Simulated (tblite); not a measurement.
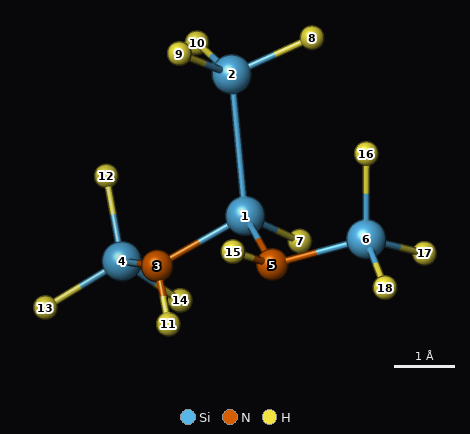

The structure as given in the input (ball-and-stick view, seen at a tilt; atoms are numbered from 1 in the order of the input).

Si$_{4}$N$_{2}$H$_{12}$: geometry relaxation

The run: geometry relaxation of Si$_{4}$N$_{2}$H$_{12}$. Method and program: GFN2-xTB geometry optimisation, gas phase (tblite 0.8.0).

### The input
```
{"job": {"kind": "relax", "xc": "GFN2-xTB", "basis": "xTB"}, "charge": 0, "multiplicity": 1}
Si     0.023711    -0.199754    -0.158516
Si    -0.704676     1.901497    -0.998608
N     -0.954348    -0.836046     1.072555
Si    -2.368801    -1.517975     0.444028
N      1.432587    -0.208213     0.790210
Si     2.789716     0.234609    -0.117410
H      0.169789    -1.213466    -1.232215
H      0.270082     2.388197    -2.013648
H     -0.777256     2.871445     0.112430
H     -2.038572     1.762655    -1.641672
H     -0.412981    -1.563115     1.535209
H     -3.168158    -0.473935    -0.260852
H     -3.139050    -2.056405     1.601874
H     -2.005765    -2.650791    -0.461485
H      1.314851     0.418797     1.569905
H      2.644797     1.651259    -0.519421
H      2.926730    -0.636033    -1.322219
H      3.959946     0.126608     0.782671
```

The first line tells a small driver script what to run in tblite; the rest is the geometry in Å.

Launched with:
```bash
OMP_NUM_THREADS=1 python <driver script> task.json out
```

### The program's output
```
step      E/eV     max force
  0    -515.33688    2.099
  1    -515.50741    0.886
  2    -515.59600    0.767
  3    -515.64956    0.751
  4    -515.73122    0.664
  5    -515.78860    0.604
  6    -515.83557    0.488
  7    -515.87207    0.423
  8    -515.90728    0.365
  9    -515.94027    0.429
 10    -515.97111    0.442
 11    -515.99616    0.340
 12    -516.01188    0.285
 13    -516.02131    0.292
 14    -516.03019    0.220
 15    -516.03782    0.208
 16    -516.04285    0.184
 17    -516.04592    0.142
 18    -516.04851    0.139
 19    -516.05137    0.158
 20    -516.05447    0.147
 21    -516.05618    0.109
 22    -516.05820    0.116
 23    -516.06053    0.152
 24    -516.06315    0.179
 25    -516.06549    0.141
 26    -516.06752    0.095
 27    -516.06936    0.096
 28    -516.07107    0.106
 29    -516.07267    0.119
 30    -516.07430    0.099
 31    -516.07618    0.110
 32    -516.07818    0.125
 33    -516.07971    0.090
 34    -516.08062    0.057
 35    -516.08129    0.065
 36    -516.08215    0.087
 37    -516.08354    0.121
 38    -516.08549    0.128
 39    -516.08744    0.096
 40    -516.08869    0.057
 41    -516.08936    0.055
 42    -516.08995    0.056
 43    -516.09074    0.069
 44    -516.09181    0.086
 45    -516.09283    0.076
 46    -516.09349    0.051
 47    -516.09389    0.046
 48    -516.09423    0.046
 49    -516.09459    0.052
 50    -516.09493    0.048
 51    -516.09520    0.040
 52    -516.09542    0.038
 53    -516.09564    0.038
 54    -516.09590    0.046
 55    -516.09622    0.050
 56    -516.09661    0.049
 57    -516.09705    0.048
 58    -516.09747    0.047
 59    -516.09774    0.036
 60    -516.09792    0.035
 61    -516.09815    0.036
 62    -516.09851    0.064
 63    -516.09909    0.079
 64    -516.09977    0.063
 65    -516.10026    0.033
 66    -516.10046    0.028
 67    -516.10058    0.027
 68    -516.10072    0.028
 69    -516.10094    0.033
 70    -516.10128    0.036
 71    -516.10155    0.029
 72    -516.10169    0.023
 73    -516.10177    0.021
 74    -516.10185    0.019
 75    -516.10198    0.037
 76    -516.10218    0.055
 77    -516.10240    0.057
 78    -516.10259    0.036
 79    -516.10271    0.023
 80    -516.10281    0.023
 81    -516.10293    0.031
 82    -516.10308    0.036
 83    -516.10331    0.052
 84    -516.10361    0.040
 85    -516.10394    0.046
 86    -516.10419    0.040
 87    -516.10431    0.027
 88    -516.10439    0.029
 89    -516.10450    0.030
 90    -516.10462    0.027
 91    -516.10473    0.029
 92    -516.10482    0.025
 93    -516.10488    0.018
 94    -516.10494    0.021
 95    -516.10500    0.016
 96    -516.10505    0.022
 97    -516.10511    0.028
 98    -516.10520    0.035
 99    -516.10531    0.038
100    -516.10541    0.028
101    -516.10549    0.017
102    -516.10555    0.022
103    -516.10560    0.025
104    -516.10568    0.024
105    -516.10577    0.031
106    -516.10585    0.023
107    -516.10590    0.015
108    -516.10594    0.014
109    -516.10598    0.018
110    -516.10606    0.028
111    -516.10615    0.029
112    -516.10625    0.031
113    -516.10635    0.030
114    -516.10648    0.028
115    -516.10663    0.030
116    -516.10677    0.025
117    -516.10689    0.029
118    -516.10701    0.035
119    -516.10719    0.039
120    -516.10749    0.055
121    -516.10788    0.050
122    -516.10824    0.040
123    -516.10853    0.035
124    -516.10879    0.057
125    -516.10896    0.072
126    -516.10931    0.064
127    -516.10960    0.042
128    -516.10997    0.034
129    -516.11014    0.042
130    -516.11055    0.057
131    -516.11084    0.041
132    -516.11105    0.034
133    -516.11120    0.031
134    -516.11135    0.030
135    -516.11152    0.027
136    -516.11162    0.032
137    -516.11178    0.030
138    -516.11193    0.026
139    -516.11203    0.021
140    -516.11208    0.017
141    -516.11211    0.013
142    -516.11214    0.012
143    -516.11216    0.013
144    -516.11219    0.013
145    -516.11221    0.014
146    -516.11223    0.010
147    -516.11224    0.010
148    -516.11225    0.011
149    -516.11227    0.012
150    -516.11230    0.014
151    -516.11232    0.011
152    -516.11233    0.010
153    -516.11234    0.009
154    -516.11236    0.012
155    -516.11238    0.015
156    -516.11241    0.017
157    -516.11243    0.017
158    -516.11245    0.016
159    -516.11248    0.015
160    -516.11253    0.017
161    -516.11259    0.020
162    -516.11265    0.022
163    -516.11272    0.026
164    -516.11279    0.026
165    -516.11289    0.021
166    -516.11298    0.024
167    -516.11307    0.024
168    -516.11314    0.020
169    -516.11321    0.020
170    -516.11326    0.021
171    -516.11330    0.016
172    -516.11332    0.018
173    -516.11335    0.012
174    -516.11338    0.010
175    -516.11339    0.010
176    -516.11341    0.008
```

### Trajectory as extended XYZ (Å, eV, eV/Å), 6 of the 27 frames kept, from step=0 to step=176
```
18
Properties=species:S:1:pos:R:3:forces:R:3 step=0 energy=-515.33688
Si    0.0237   -0.1998   -0.1585   -0.6750   1.0010  -1.6500
Si   -0.7047    1.9015   -0.9986    0.1650  -0.8560   0.1540
N    -0.9543   -0.8360    1.0726   -0.2810  -0.5400   0.7900
Si   -2.3688   -1.5180    0.4440   -1.8890  -0.8880  -0.2160
N     1.4326   -0.2082    0.7902    0.6720   0.2560   0.4280
Si    2.7897    0.2346   -0.1174    1.8300   0.2930  -0.7710
H     0.1698   -1.2135   -1.2322    0.2440   0.1540   0.0610
H     0.2701    2.3882   -2.0136   -0.3210  -0.0020   0.2580
H    -0.7773    2.8714    0.1124   -0.0450   0.0340  -0.2550
H    -2.0386    1.7627   -1.6417    0.3390   0.1980   0.1440
H    -0.4130   -1.5631    1.5352   -0.2140   0.3090   0.3660
H    -3.1682   -0.4739   -0.2609    0.4380  -0.3890   0.2460
H    -3.1390   -2.0564    1.6019    0.2630   0.1680  -0.3650
H    -2.0058   -2.6508   -0.4615   -0.3240   0.3740   0.1700
H     1.3149    0.4188    1.5699    0.0550  -0.2230   0.3800
H     2.6448    1.6513   -0.5194    0.0850  -0.1970  -0.1070
H     2.9267   -0.6360   -1.3222   -0.1020   0.3600   0.5660
H     3.9599    0.1266    0.7827   -0.2400  -0.0520  -0.1980
18
Properties=species:S:1:pos:R:3:forces:R:3 step=35 energy=-516.08129
Si    0.0450   -0.2076   -0.2387    0.0050   0.0190  -0.0130
Si   -0.7569    1.8277   -0.9546   -0.0180   0.0530  -0.0260
N    -1.0739   -0.9249    0.8837    0.0270  -0.0130  -0.0410
Si   -2.5978   -1.6222    0.4552    0.0310  -0.0020   0.0110
N     1.5621   -0.0815    0.6070   -0.0300   0.0360  -0.0350
Si    3.0604    0.3633   -0.1335   -0.0260  -0.0250   0.0280
H     0.3479   -1.1656   -1.3169    0.0090  -0.0070  -0.0150
H     0.1344    2.4187   -1.9651   -0.0220  -0.0060  -0.0030
H    -0.8820    2.8750    0.0735    0.0000  -0.0460   0.0010
H    -2.0800    1.7473   -1.5855    0.0020   0.0050  -0.0090
H    -0.6478   -1.3365    1.6984    0.0170   0.0000   0.0100
H    -3.3831   -0.5849   -0.2115    0.0410   0.0260   0.0290
H    -3.1866   -2.0628    1.7187   -0.0200   0.0100   0.0140
H    -2.4548   -2.7643   -0.4556   -0.0090  -0.0120   0.0030
H     1.4892    0.1328    1.5884    0.0110  -0.0260  -0.0010
H     3.0454    1.7538   -0.6161   -0.0010  -0.0570   0.0310
H     3.2570   -0.5457   -1.2599   -0.0040   0.0200   0.0020
H     4.0841    0.1767    0.8951   -0.0130   0.0230   0.0130
18
Properties=species:S:1:pos:R:3:forces:R:3 step=70 energy=-516.10128
Si    0.0582   -0.2104   -0.3520    0.0090  -0.0110   0.0050
Si   -0.8236    1.8137   -1.0045   -0.0070   0.0050   0.0020
N    -0.9948   -0.9951    0.7886    0.0140   0.0000   0.0030
Si   -2.6014   -1.5671    0.5210   -0.0170   0.0100  -0.0200
N     1.5509   -0.0816    0.5312   -0.0110  -0.0140   0.0030
Si    3.1049    0.3743   -0.0628   -0.0110   0.0340  -0.0040
H     0.3708   -1.1307   -1.4629    0.0170   0.0030  -0.0020
H     0.0317    2.4729   -2.0017    0.0060   0.0070  -0.0030
H    -0.9956    2.8097    0.0638    0.0060  -0.0130   0.0050
H    -2.1430    1.6986   -1.6384    0.0010  -0.0070  -0.0070
H    -0.5065   -1.4827    1.5238   -0.0060  -0.0030   0.0010
H    -3.3254   -0.4788   -0.1299    0.0060   0.0150  -0.0020
H    -3.1332   -1.8840    1.8454   -0.0120  -0.0080   0.0310
H    -2.6412   -2.7624   -0.3297   -0.0060  -0.0120  -0.0080
H     1.4449   -0.0340    1.5311    0.0030   0.0110   0.0080
H     3.1135    1.7710   -0.5183   -0.0060  -0.0120   0.0050
H     3.4303   -0.5034   -1.1837    0.0010  -0.0110  -0.0180
H     4.0221    0.1893    1.0619    0.0120   0.0040   0.0020
18
Properties=species:S:1:pos:R:3:forces:R:3 step=112 energy=-516.10625
Si    0.0861   -0.2683   -0.3610    0.0020   0.0210  -0.0220
Si   -0.8167    1.7479   -1.0095    0.0010   0.0050   0.0030
N    -0.9740   -1.0693    0.7615    0.0230   0.0080  -0.0070
Si   -2.6306   -1.5080    0.5424    0.0180  -0.0040  -0.0100
N     1.5670   -0.0989    0.5369   -0.0110  -0.0110   0.0030
Si    3.0999    0.4192   -0.0637   -0.0130   0.0080  -0.0030
H     0.4470   -1.1796   -1.4647   -0.0020   0.0010   0.0030
H     0.0727    2.4728   -1.9285    0.0090  -0.0020   0.0030
H    -1.0686    2.6881    0.0933   -0.0110  -0.0010  -0.0090
H    -2.0926    1.6279   -1.7260    0.0030  -0.0060   0.0000
H    -0.4867   -1.6316    1.4425   -0.0210  -0.0010   0.0060
H    -3.2814   -0.3542   -0.0724    0.0010   0.0040   0.0100
H    -3.1463   -1.8021    1.8799   -0.0030  -0.0050   0.0100
H    -2.7903   -2.6848   -0.3217   -0.0030  -0.0010   0.0020
H     1.4425    0.0034    1.5310    0.0100  -0.0050   0.0070
H     3.0658    1.8196   -0.5064   -0.0050  -0.0040   0.0070
H     3.4328   -0.4368   -1.1995    0.0020  -0.0070  -0.0010
H     4.0360    0.2542    1.0488    0.0020  -0.0010  -0.0020
18
Properties=species:S:1:pos:R:3:forces:R:3 step=147 energy=-516.11224
Si    0.1036   -0.3168   -0.3650   -0.0060   0.0030  -0.0040
Si   -0.8003    1.6835   -1.0528   -0.0040   0.0030   0.0020
N    -0.9562   -1.0901    0.7762   -0.0030   0.0000  -0.0020
Si   -2.6431   -1.4199    0.6044   -0.0010  -0.0030  -0.0010
N     1.5922   -0.1566    0.5190   -0.0040   0.0010  -0.0030
Si    3.0859    0.4693   -0.0761    0.0010  -0.0020   0.0020
H     0.4360   -1.2497   -1.4613    0.0000  -0.0030   0.0000
H     0.1936    2.5337   -1.7238    0.0000   0.0010   0.0000
H    -1.3633    2.5232    0.0142   -0.0010  -0.0010   0.0000
H    -1.8853    1.5092   -2.0276    0.0000  -0.0010  -0.0040
H    -0.4831   -1.6973    1.4275    0.0010   0.0010  -0.0020
H    -3.2616   -0.1739    0.1566    0.0040  -0.0010   0.0020
H    -3.1034   -1.8360    1.9302    0.0010   0.0000   0.0020
H    -2.9116   -2.4844   -0.3710    0.0010   0.0000  -0.0010
H     1.4974   -0.1720    1.5209    0.0020   0.0060   0.0050
H     2.9580    1.8788   -0.4669    0.0030  -0.0020   0.0010
H     3.4629   -0.3247   -1.2439    0.0000   0.0010  -0.0010
H     4.0407    0.3230    1.0223    0.0090  -0.0040   0.0030
18
Properties=species:S:1:pos:R:3:forces:R:3 step=176 energy=-516.11341
Si    0.1019   -0.3040   -0.3648    0.0030  -0.0060   0.0000
Si   -0.8212    1.6819   -1.0698    0.0020   0.0070  -0.0040
N    -0.9515   -1.0825    0.7789   -0.0010  -0.0030  -0.0020
Si   -2.6369   -1.4236    0.6155    0.0050  -0.0020  -0.0010
N     1.5862   -0.1296    0.5255   -0.0010   0.0040  -0.0020
Si    3.0982    0.4475   -0.0736   -0.0040  -0.0040   0.0010
H     0.4518   -1.2404   -1.4523   -0.0020   0.0020   0.0040
H     0.1830    2.5665   -1.6790   -0.0020  -0.0010   0.0030
H    -1.4560    2.4918   -0.0204   -0.0020  -0.0020  -0.0010
H    -1.8519    1.4956   -2.1002    0.0020  -0.0050   0.0050
H    -0.4703   -1.6857    1.4280   -0.0020   0.0010  -0.0010
H    -3.2690   -0.1722    0.2039   -0.0040   0.0060  -0.0010
H    -3.0773   -1.8755    1.9362   -0.0040   0.0010   0.0020
H    -2.9090   -2.4650   -0.3833    0.0030  -0.0010   0.0000
H     1.4738   -0.0733    1.5247    0.0010  -0.0010  -0.0010
H     3.0360    1.8734   -0.4192    0.0020   0.0040   0.0000
H     3.4117   -0.3287   -1.2707    0.0020   0.0000   0.0010
H     4.0631    0.2232    1.0035    0.0030   0.0000  -0.0020
```

### Results in brief

- outcome: converged
- total energy: −516.1134 eV
- hardware: 1 CPU thread, shared host
- wall time: 5 s
- peak memory: 0.18 GiB

Hardware: one thread of Arm Neoverse V2. The machine was shared with other jobs.
